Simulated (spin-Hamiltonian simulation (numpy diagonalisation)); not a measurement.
# Muon spin polarisation beside ¹⁹F nuclei

Without an applied field, a muon's spin precesses in the fields of nearby nuclear moments. The curve is computed for a muon at rest with two ¹⁹F nuclei on opposite sides, both 1.16 Å away, averaged over a powder.

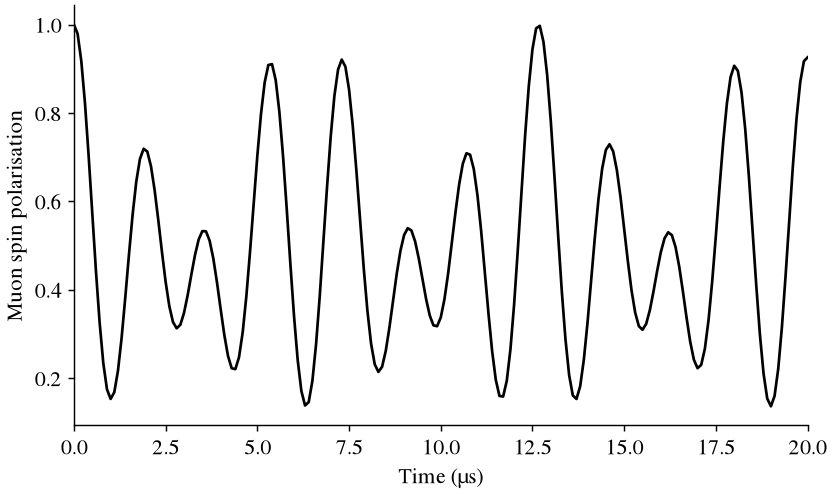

The polarisation first falls to 0.15 at 1.0 µs. Several frequencies overlap in the signal; the strongest parts are near 0.55 and 0.40 MHz. They scale with the dipolar frequency (μ₀/4π) h γ_μ γ_n / r³, 0.232 MHz for the ¹⁹F nuclei, and so with 1/r³: the signal measures the distance to them. For this arrangement of nuclei a share of 0.49 doesn't oscillate.
